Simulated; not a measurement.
# Electron bands of 2H-MoSe₂ 6 layers, 2H (AA')

2H-MoSe₂ 6 layers, 2H (AA'), a = 3.278 Å in the plane. These bands were calculated with the PBE functional (a plane-wave cutoff of 420 eV and 18 × 18 × 1 k-points). Zero is the top of the valence band.

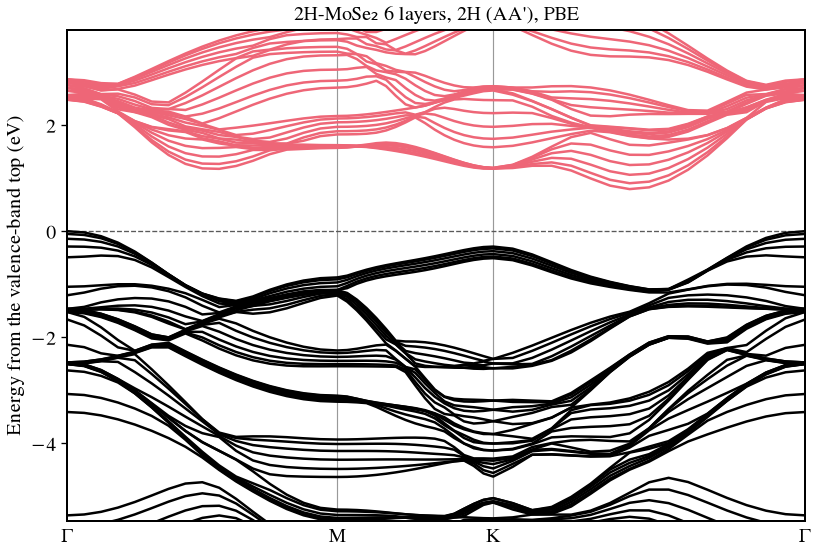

Along this path the valence-band top lies at Γ and the conduction-band bottom between K and Γ (about 44 % of the way from K). That makes an indirect gap of 0.79 eV. Vertical transitions start at 1.47 eV, at K. PBE as a rule gives too small a gap, so the measured one is probably larger. The run leaves out spin–orbit coupling, which splits some of these bands by up to a few tenths of an eV.

```
point  highest filled (eV)  lowest empty (eV)  difference (eV)
    Γ                 0.00               2.48             2.48
    M                −0.87               1.57             2.44
    K                −0.29               1.18             1.47
```

Run time: 5.3 min on 4 threads of Arm Neoverse V1, shared host (SCF, bands and DOS, PBE-D3(BJ), MoSe2, 18 atoms, k-mesh 18×18×1, cutoff 420 eV).
